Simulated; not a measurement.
CH9FN2Si2

Input

```
crystal:
  periodic: [false, false, false]
  atoms:
    - { symbol: "N", position_ang: [1.6048, -0.0682, 0.9305] }
    - { symbol: C, position_ang: [0.7148, -0.554, -0.1258] }
    - { symbol: "N", position_ang: [1.6401, -0.7871, -1.1973] }
    - { symbol: Si, position_ang: [-0.5293, 0.6825, -0.644] }
    - { symbol: Si, position_ang: [-2.2928, 0.6176, 0.901] }
    - { symbol: F, position_ang: [-1.8885, 1.3558, 2.2939] }
    - { symbol: H, position_ang: [2.2572, -0.7282, 1.2039] }
    - { symbol: H, position_ang: [2.1625, 0.734, 0.4939] }
    - { symbol: H, position_ang: [0.2648, -1.4784, 0.2292] }
    - { symbol: H, position_ang: [1.1961, -1.1503, -1.9852] }
    - { symbol: H, position_ang: [2.3024, -1.5273, -0.8787] }
    - { symbol: H, position_ang: [-0.0323, 2.0553, -0.8271] }
    - { symbol: H, position_ang: [-1.2062, 0.2644, -1.9769] }
    - { symbol: H, position_ang: [-2.7159, -0.7698, 1.2259] }
    - { symbol: H, position_ang: [-3.4996, 1.3029, 0.3861] }
basis:
  gaussian: { orbitals: "6-31G*" }
hamiltonian:
  xc: pbe
relax:
  f_tol: 0.02
  max_steps: 50
output:
  orbitals: {}
```

Launched as:

```sh
dft run input.yaml --threads 2 --pin off --max-ram 3072MiB --backend cpu --events-out ev --progress --plain --runs-dir out
```

The fields are those of the run's last geometry, not of the input's.

Method: RKS PBE/6-31G*.

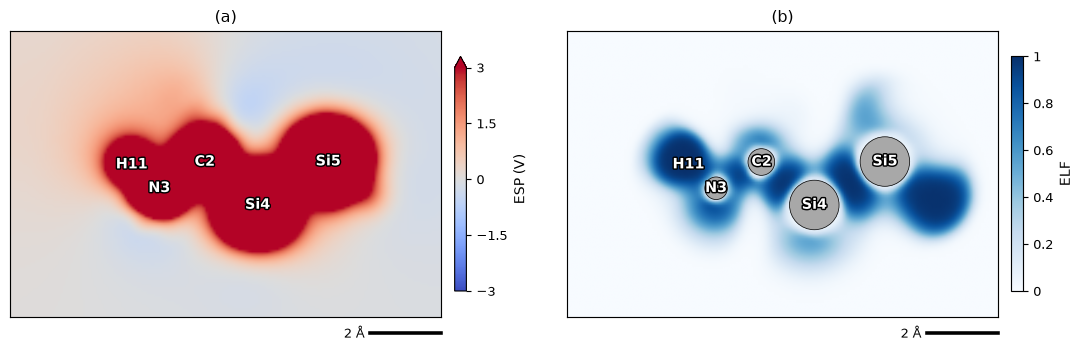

Figure 1. (a) molecular electrostatic potential; (b) electron localisation function on the plane of atoms N3, C2 and Si4. Grey discs cover the atomic cores in the ELF map.

Question: What does the map show?

Answer: The section cuts through C, N, Si and H sites. C–N (1.48 Å): the ELF peaks at about 0.90 between the atoms: localised, covalent bonding. C–Si (1.93 Å): the ELF peaks at about 0.95 between the atoms: a covalent bond. Si–Si (2.35 Å): the ELF peaks at about 1 between the atoms: a covalent bond. N–H (1.03 Å): the ELF climbs to about 1 towards the hydrogen, as it does in any bond to H (a covalent bond by its length). In this plane, outside the dense part of the molecule, the potential is most negative (−0.6 V) near N1, which lies off the plane.

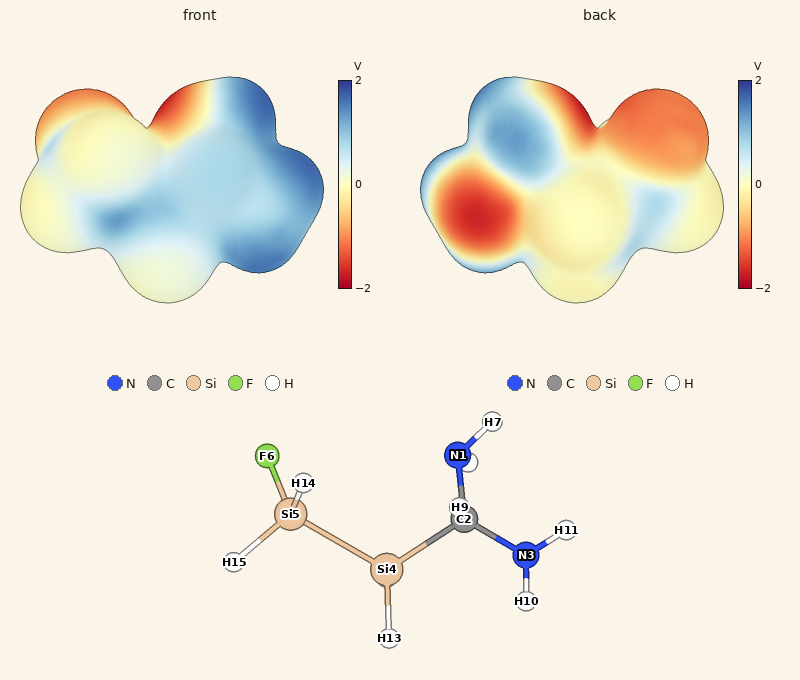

Figure 2. The electrostatic potential painted on the density surface at 0.002 e/bohr³, seen from the front and from behind; the colour scale runs from red (negative) to blue (positive). The bare structure is drawn below in the same view.

Question: Describe the electrostatic potential map.

Answer: The most negative region (about −1.7 V) lies over N1 and N3, the most positive (about +1.7 V) over H7 and H11.

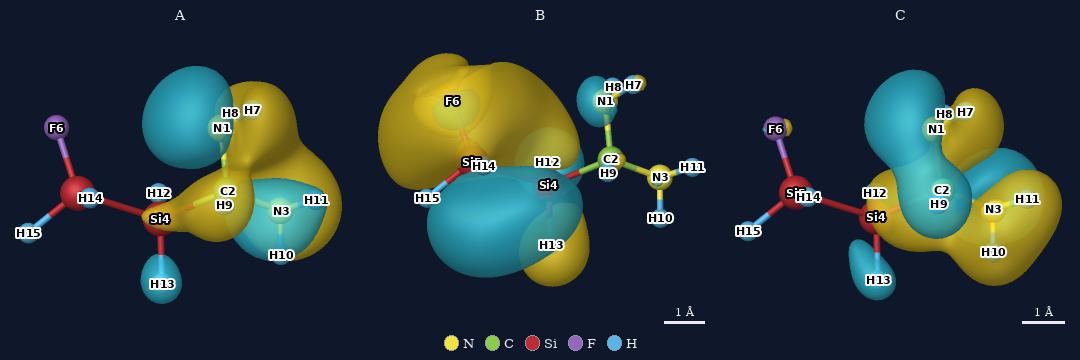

Figure 3. Three frontier orbitals at ±0.06 Å⁻³ᐟ² (yellow and cyan are the two phases), in no order.

Question: Order the three orbitals by energy and name them.

Answer: A is the HOMO−1 (−5.78 eV). Its weight (Hirshfeld) is mainly on N1 (about 45 %), N3 (about 30 %) and C2 (about 10 %); largely a combination of lone pairs on N1 and N3. C is the HOMO (−5.29 eV). It lies mainly on N3 (about 40 %), N1 (about 25 %) and C2 (about 10 %). B is the LUMO (−0.88 eV). It lies mainly on Si5 (about 45 %), Si4 (about 20 %) and F6 (about 10 %).

Question: What is the HOMO–LUMO gap?

Answer: 4.41 eV between the orbital energies.

Timing: the PBE/6-31G* relaxation behind this (15 atoms in its input) took 39 s of wall time on 2 threads of Intel Xeon Platinum 8488C (Sapphire Rapids), with a peak memory of 0.2 GiB. The host was shared, so the time is rough. The program was a development build.
